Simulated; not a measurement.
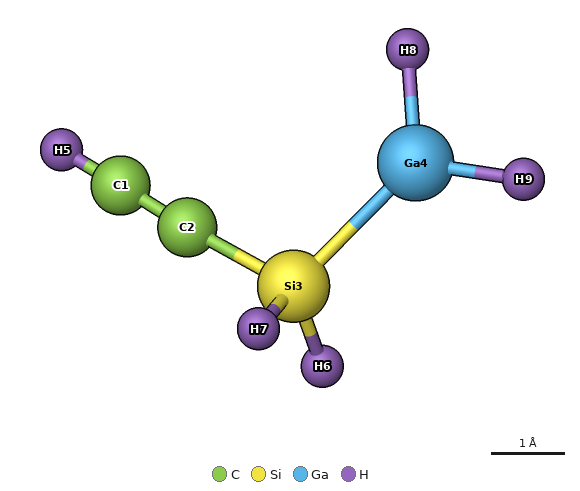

This is the input geometry for a relaxation of C$_{2}$H$_{5}$GaSi. Style: ball-and-stick. Shown at a tilt.

The start comes from GFN2-xTB.

Level of theory: RKS PBE0-D4/def2-TZVP.

Input
```yaml
crystal:
  periodic: [false, false, false]
  atoms:
    - {symbol: C, position_ang: [2.004580, -0.917610, -1.314450]}
    - {symbol: C, position_ang: [1.318990, -0.151810, -0.688870]}
    - {symbol: Si, position_ang: [0.196430, 0.963350, 0.284860]}
    - {symbol: Ga, position_ang: [-1.814270, -0.293530, 0.751020]}
    - {symbol: H, position_ang: [2.617500, -1.576590, -1.861070]}
    - {symbol: H, position_ang: [-0.020190, 2.168490, -0.548450]}
    - {symbol: H, position_ang: [0.957680, 1.367070, 1.490080]}
    - {symbol: H, position_ang: [-2.135200, -1.825000, 0.362520]}
    - {symbol: H, position_ang: [-3.125530, 0.265630, 1.524370]}
basis:
  gaussian: {orbitals: def2-TZVP}
hamiltonian: {xc: pbe0, dispersion: d4}
relax: {f_tol: 0.005, max_steps: 150}
```

Run as
```bash
dft run in.yaml --threads 2 --pin off --events-out ev --progress --plain --max-ram 4352MiB
```

### Where does the relaxation end?

After 10 accepted moves (12 points after the start) the energy has fallen by 0.119 eV. Largest force component: 0.98 eV/Å at the start, 0.0018 eV/Å at the end. The line search rejected the trial steps at points 7, 10 of the run, counted from 0. The forces were under the threshold at step 9 (counted from 0), but the run went on from there. The largest move after the best rigid fit is that of H9, 0.21 Å. Largest moves by element: H 0.21 Å, Si 0.10 Å, Ga 0.07 Å, C 0.05 Å. Among the contacts that change: Ga4–H9 1.622 → 1.574 Å, Ga4–H8 1.612 → 1.570 Å, C2–Si3 1.858 → 1.825 Å, C1–H5 1.053 → 1.066 Å. Bond angles that change, for instance: H8–Ga4–H9 106.3° → 119.1°, Si3–Ga4–H9 125.8° → 119.3°, Si3–Ga4–H8 127.8° → 121.6°.

Final geometry:

```xyz
9

C     2.0503   -0.9009   -1.3275
C     1.3259   -0.1697   -0.6973
Si    0.1719    0.8732    0.2577
Ga   -1.8749   -0.3049    0.7722
H     2.6957   -1.5409   -1.8843
H    -0.1135    2.1014   -0.5349
H     0.8550    1.2996    1.5110
H    -2.0926   -1.8014    0.3499
H    -3.0178    0.4437    1.5532
```

After the run, drawn alike:

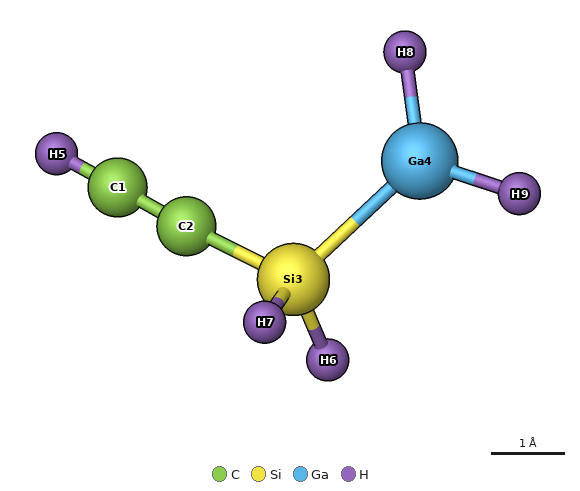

The PBE0-D4/def2-TZVP relaxation behind this (9 atoms in its input) took 76 s of wall time on 2 threads of Arm Neoverse V1. The host was shared, so the time is rough. The program was a development build.
